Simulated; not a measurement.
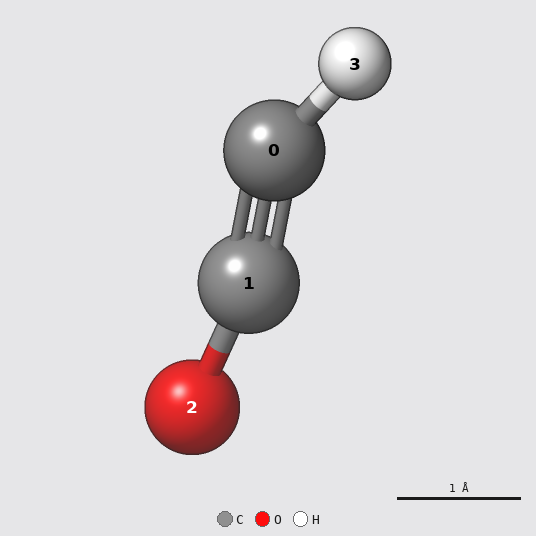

Starting geometry of the run. Atoms are numbered from 0, in the order of the input.

The calculation was set up as follows.

```yaml
crystal:
  periodic: [false, false, false]
  atoms:
    - {symbol: C, position_ang: [-0.541360, 0.379200, -0.180350]}
    - {symbol: C, position_ang: [0.359030, -0.346730, 0.218580]}
    - {symbol: O, position_ang: [1.090910, -1.159740, 0.797050]}
    - {symbol: H, position_ang: [-0.908580, 1.127280, -0.835280]}
basis:
  gaussian: {orbitals: def2-SVPD}
total_charge: -1
hamiltonian: {xc: pbe0, dispersion: d4}
md: {n_steps: 60, timestep: 0.75, temperature: 500, ensemble: nve, seed: 311, initial_velocities: maxwell_boltzmann}
```

It was started with:

```sh
dft run in.yaml --threads 2 --pin off --events-out ev --progress --plain --max-ram 3481MiB
```

What the program printed (its end):

```
mean field -4128.55583496 eV, -151.7216284992 hartree, gradient 1.5e-5 eV, S^2 0.000000; 0 other end points of the search recorded, 0 dependent functions left out
the calculation of the forces begins
reference -4128.55586186 eV, -151.7216294879 hartree; 11, 11 occupied and 60, 60 virtual orbitals, 587 factors
587 factors; their error is unknown
mean field -4128.55583496 eV, -151.7216284992 hartree, gradient 1.9e-5 eV, S^2 0.000000; 1 other end points of the search recorded, 0 dependent functions left out
the calculation of the forces begins
reference -4128.55586186 eV, -151.7216294879 hartree; 11, 11 occupied and 60, 60 virtual orbitals, 587 factors
md step    60: t =    45.00 fs  T =   668.7 K  F+E_penalty+E_count = -4128.60114269 eV  E_kin = 0.172878 eV  conserved = -4128.42826457 eV  (26 SCF iters, 3 dispersion substeps)
Total energy: -4128.60116959 eV, -151.7232945162 hartree
Atom 0 at    -0.541848     0.412661    -0.154135 Å, force    -1.684892     1.894712    -1.767928 eV/Å
Atom 1 at     0.319791    -0.396155     0.223903 Å, force     1.703359    -1.227253     1.202092 eV/Å
Atom 2 at     1.109580    -1.140708     0.787723 Å, force    -0.073733    -0.162412    -0.219529 eV/Å
Atom 3 at    -0.731540     1.015418    -1.063036 Å, force     0.055267    -0.505048     0.785365 eV/Å
Dipole moment:     0.172235    -0.033955    -0.164219 e Å
```

The run converged.

Time and hardware: the run behind this (4 atoms in its input) took 2.2 min of wall time on 2 threads of AMD EPYC. The host was shared, and the program was a development build.
